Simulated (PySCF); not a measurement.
**CH₅BF₂SSi: a tour of settings**

Aim: see how CH₅BF₂SSi (`FB(F)CS[SiH3]`) answers to the choice of functional, basis, grid and SCF options.

Programs: PySCF 2.14.0, with density-fitted response routines of our own. Each step states its level of theory. These are calculated values for one molecule in the gas phase, unless marked as measured. Atoms are numbered from 0 throughout.

## Step 1: The molecule as given

11 atoms, charge 0, multiplicity 1; geometry from: GFN2-xTB.

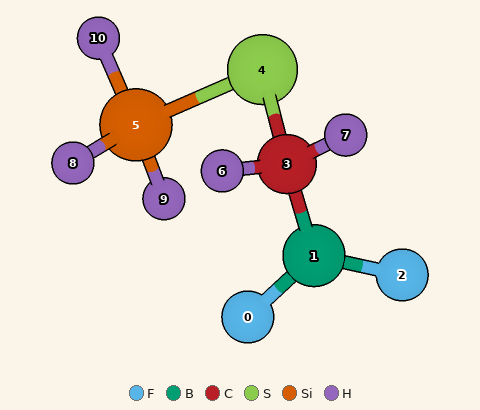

The starting geometry (fluorine blue, boron teal, carbon red, sulfur green, silicon orange, hydrogen purple), atoms numbered.

## Step 2: Shielding tensors: PBE0/pcSseg-1

What the job is given:

```
{"job": {"kind": "nmr", "xc": "PBE0", "basis": "pcSseg-1"}, "charge": 0, "multiplicity": 1}
F     -0.976128     1.737804    -0.061040
B     -1.479327     0.567359    -0.415581
F     -2.201147     0.604157    -1.513349
C     -1.143479    -0.752029     0.359483
S      0.399031    -1.375598    -0.457923
Si     1.836582     0.152748     0.032589
H     -0.925957    -0.631166     1.418093
H     -1.868256    -1.550721     0.224934
H      1.602751     0.504552     1.427946
H      1.670665     1.293043    -0.857681
H      3.090690    -0.547479    -0.183435
```

Method: GIAO PBE0/pcSseg-1 NMR shielding, non-relativistic, gas phase.

Launch:

```sh
> OMP_NUM_THREADS=1 python probes_run.py task.json out
```

One launch serves the whole session: the jobs run in the order shown.

The program printed:

```text
coarse grid: 10696 points
cycle   1  E = -952.7818688914  dE =  4.770e-01  |g| = 6.120e-01  |ddm| = 2.950e+00
cycle   2  E = -952.7379556855  dE =  4.391e-02  |g| = 8.509e-01  |ddm| = 8.385e-01
cycle   3  E = -952.8446763916  dE = -1.067e-01  |g| = 4.731e-02  |ddm| = 4.534e-01
cycle   4  E = -952.8450529827  dE = -3.766e-04  |g| = 2.414e-02  |ddm| = 5.956e-02
cycle   5  E = -952.8451911051  dE = -1.381e-04  |g| = 4.735e-03  |ddm| = 2.508e-02
cycle   6  E = -952.8451969457  dE = -5.841e-06  |g| = 1.370e-03  |ddm| = 6.648e-03
final grid: 96160 points
cycle   7  E = -952.8895729232  dE = -4.291e-05  |g| = 7.781e-03  |ddm| = 2.078e-02
cycle   8  E = -952.8895618756  dE =  1.105e-05  |g| = 1.002e-02  |ddm| = 1.586e-02
cycle   9  E = -952.8895872217  dE = -2.535e-05  |g| = 5.326e-04  |ddm| = 9.556e-03
cycle  10  E = -952.8895872827  dE = -6.096e-08  |g| = 2.247e-04  |ddm| = 6.615e-04
cycle  11  E = -952.8895872908  dE = -8.094e-09  |g| = 5.490e-05  |ddm| = 1.598e-04
cycle  12  E = -952.8895872914  dE = -6.139e-10  |g| = 9.106e-06  |ddm| = 5.732e-05
converged SCF energy = -952.8895872914

GIAO shielding tensors (ppm)
atom      isotropic    diamagn.    paramagn.     s11        s22        s33       span
  0 F      252.215     469.719    -217.504    103.875    289.351    363.420    259.545
  1 B       77.040     192.863    -115.823     58.933     81.595     90.591     31.658
  2 F      254.389     466.282    -211.893    106.465    295.382    361.320    254.855
  3 C      174.182     256.116     -81.934    163.060    175.415    184.072     21.012
  4 S      722.282    1058.477    -336.195    570.449    685.380    911.016    340.567
  5 Si     399.410     879.707    -480.297    358.414    389.698    450.119     91.705
  6 H       29.928      31.913      -1.984     24.827     27.809     37.149     12.322
  7 H       29.701      30.219      -0.519     24.243     26.893     37.966     13.724
  8 H       27.237      29.750      -2.513     24.080     25.084     32.548      8.467
  9 H       27.081      29.378      -2.297     23.138     25.822     32.284      9.146
 10 H       27.193      28.861      -1.667     23.295     24.910     33.375     10.080
```

Wall time 17 s (1 thread of Arm Neoverse V1, shared host); peak memory 0.68 GiB.

The references, computed at this level on geometries of the same kind, shield at (ppm): 1H TMS 31.72, 13C TMS 186.9, 29Si TMS 349.2, 19F CFCl3 170.9, 11B BF3·OEt2 100.1, 33S CS2 504. Their shielding less the atom's gives the shift. The references are single molecules in the gas phase, so shifts against H2O, NH3, PH3, H3PO4 or CFCl3 are not on the usual liquid scales and can be off by tens of ppm. Atoms listed in one row are averaged.

```csv
atoms,environment,σ (ppm),δ (ppm),δ scaled to CDCl3
C3,sp3 CH2 bonded to B and S,174.2,12.7,6.1
"H8, H9, H10",hydrogen on a silicon bonded to S,27.17,4.55,–
"H6, H7",hydrogen on an sp3 CH2 bonded to B and S,29.81,1.90,1.90
"F0, F2",fluorine bonded to B,253.3,-82.4,–
B1,"boron bonded to C, 2 F",77.0,23.0,–
S4,"sulfur bonded to C, Si",722,-219,–
Si5,"silicon bonded to S, 3 H",399.4,-50.3,–
```

The scaled column applies a straight-line fit of computed shieldings to shifts measured in CDCl3, with any fitted terms for Cl, Br or S neighbours, and one for carbons that bear F (root-mean-square error 0.16 ppm for H, 1.9 ppm for C).

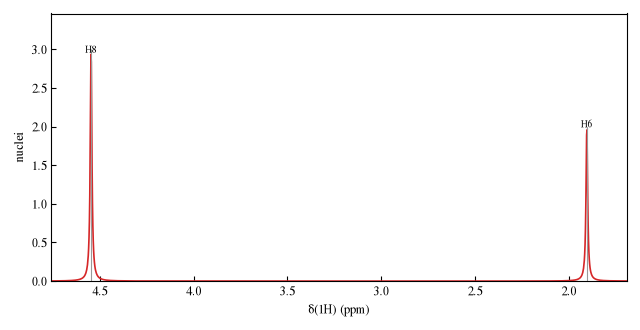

1H lines at the computed shifts, without couplings. Lines are broadened to a width of 0.01 ppm (Lorentzian).

Charges from the same density, by scheme (e):

```csv
atoms,Mulliken,IAO,Hirshfeld,ESP fit
"F0, F2",-0.28,-0.31,-0.13,-0.28
B1,0.78,0.72,0.30,0.70
C3,-0.54,-0.52,-0.15,-0.54
S4,-0.30,-0.15,-0.08,-0.24
Si5,0.45,0.54,0.29,0.31
```

Hirshfeld charges:

```csv
atom,value (e)
F0,-0.13
B1,0.30
F2,-0.14
C3,-0.15
S4,-0.08
Si5,0.29
H6,0.05
H7,0.06
H8,-0.07
H9,-0.07
H10,-0.06
```

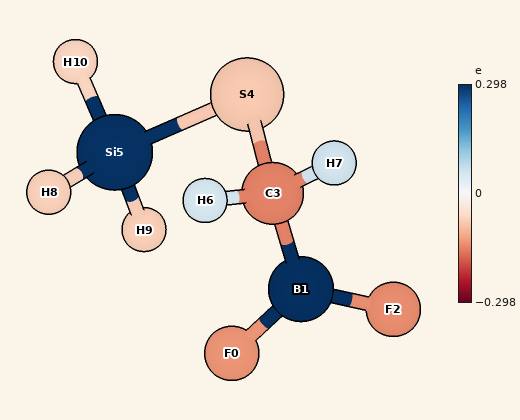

Hirshfeld charges, as colours on the atoms.

Mayer bond orders: F0–B1 1.08, B1–F2 1.15, B1–C3 0.95, C3–S4 0.97, S4–Si5 0.93.

The fields below are evaluated on a grid from the run's orbitals.

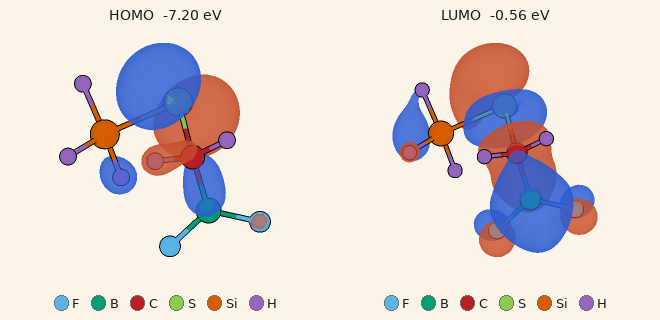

PBE0/pcSseg-1 orbitals near the gap, drawn at the value that encloses 70 % of each; the two colours are the two signs.

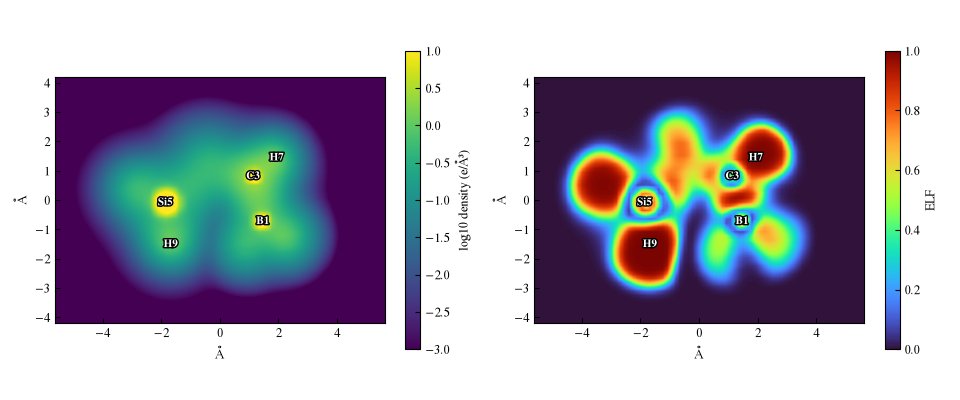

Density (left) and ELF (right) in a plane through or near 5 of the atoms.

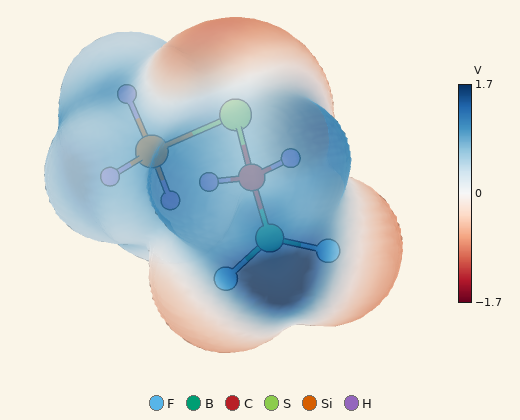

Electrostatic potential on the surface of density 0.002 e/bohr³; red is low, blue high. It runs from -0.82 V near S4 to 1.70 V near B1.

## Step 3: TDDFT and polarisability: PBE0/def2-SVPD

Settings changed since step 2:

```diff
@@ -1,2 +1,2 @@
-{"job": {"kind": "nmr", "xc": "PBE0", "basis": "pcSseg-1"}, "charge": 0, "multiplicity": 1}
+{"job": {"kind": "uv", "xc": "PBE0", "basis": "def2-SVPD", "nstates": 6, "ntriplets": 2}, "charge": 0, "multiplicity": 1}
 F     -0.976128     1.737804    -0.061040
```

Method: TDDFT PBE0/def2-SVPD, vertical, gas phase, core orbitals frozen in the response.

The program printed:

```text
coarse grid: 10696 points
cycle   1  E = -952.3825469237  dE =  4.418e-01  |g| = 5.621e-01  |ddm| = 4.177e+00
cycle   2  E = -952.3404459674  dE =  4.210e-02  |g| = 7.820e-01  |ddm| = 1.232e+00
cycle   3  E = -952.4401432524  dE = -9.970e-02  |g| = 4.669e-02  |ddm| = 6.145e-01
cycle   4  E = -952.4405257541  dE = -3.825e-04  |g| = 2.220e-02  |ddm| = 8.030e-02
cycle   5  E = -952.4406516369  dE = -1.259e-04  |g| = 5.104e-03  |ddm| = 3.743e-02
cycle   6  E = -952.4406593863  dE = -7.749e-06  |g| = 1.092e-03  |ddm| = 1.031e-02
final grid: 96160 points
cycle   7  E = -952.5437627429  dE = -3.382e-05  |g| = 7.109e-03  |ddm| = 6.696e-02
cycle   8  E = -952.5437508463  dE =  1.190e-05  |g| = 9.527e-03  |ddm| = 2.168e-02
cycle   9  E = -952.5437764604  dE = -2.561e-05  |g| = 5.122e-04  |ddm| = 1.271e-02
cycle  10  E = -952.5437765299  dE = -6.946e-08  |g| = 1.857e-04  |ddm| = 9.699e-04
cycle  11  E = -952.5437765361  dE = -6.185e-09  |g| = 5.504e-05  |ddm| = 2.328e-04
cycle  12  E = -952.5437765368  dE = -7.337e-10  |g| = 9.425e-06  |ddm| = 8.375e-05
converged SCF energy = -952.5437765368

Static polarisability (au): isotropic 73.735, principal 62.959 72.305 85.942

Singlet excitations
state   eV       nm        f      main configurations
  1   5.0900    243.6   0.01893   H->L 0.96
  2   5.6279    220.3   0.01435   H->L+1 0.96
  3   6.4311    192.8   0.01223   H->L+2 0.67, H->L+3 0.29
  4   6.5523    189.2   0.00376   H->L+3 0.65, H->L+2 0.30
  5   6.8664    180.6   0.04577   H-1->L 0.88
  6   7.0021    177.1   0.01849   H->L+4 0.85

Triplet excitations (Tamm-Dancoff, eV): 4.5241 5.3245
```

Wall time 24 s (1 thread of Arm Neoverse V1, shared host); peak memory 0.72 GiB.

Frontier orbitals and where they lie:

```csv
orbital,eV,atoms
HOMO−3,-10.42,"Si5 39 %, H9 29 %, H8 10 %"
HOMO−2,-10.10,"Si5 31 %, H10 24 %, S4 15 %"
HOMO−1,-8.85,"S4 58 %, Si5 15 %, C3 12 %"
HOMO,-7.20,"S4 68 %, C3 11 %, Si5 9 %"
LUMO,-0.70,"S4 28 %, B1 25 %, C3 15 %"
LUMO+1,-0.19,"Si5 30 %, S4 27 %, B1 9 %"
LUMO+2,0.35,"Si5 30 %, B1 18 %, S4 14 %"
```

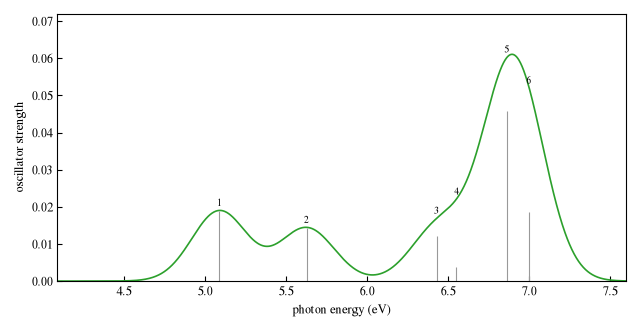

Absorption spectrum from the 6 singlet states computed; above the last one it falls off for lack of states. Lines are broadened to a width of 0.40 eV (Gaussian).

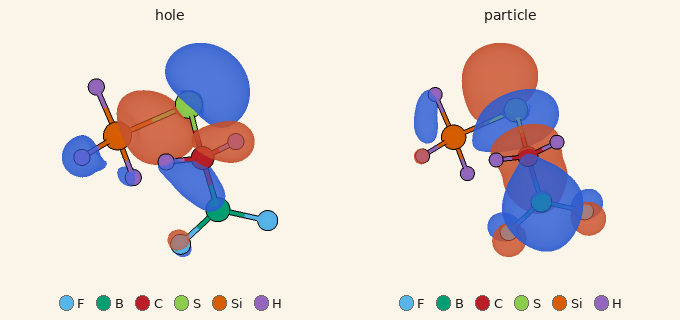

Leading natural transition orbitals of singlet state 5: the electron leaves the hole (left) for the particle orbital (right).

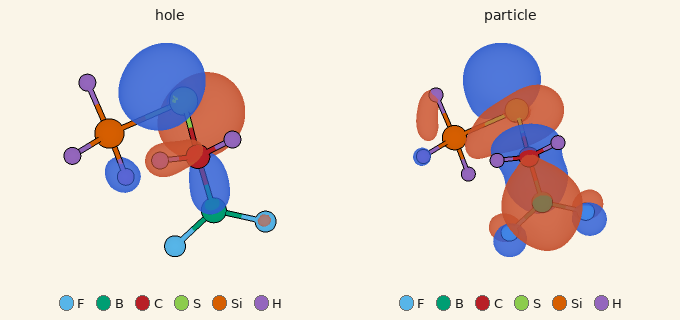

Leading natural transition orbitals of singlet state 1: the electron leaves the hole (left) for the particle orbital (right).

Further results of this job:

```csv
property,computed
dipole moment (D),1.71
polarisability (Å³),10.93
HOMO–LUMO gap (eV),6.50
−ε(HOMO) (eV),7.20
```

(Part 1 of 2 ends here.)
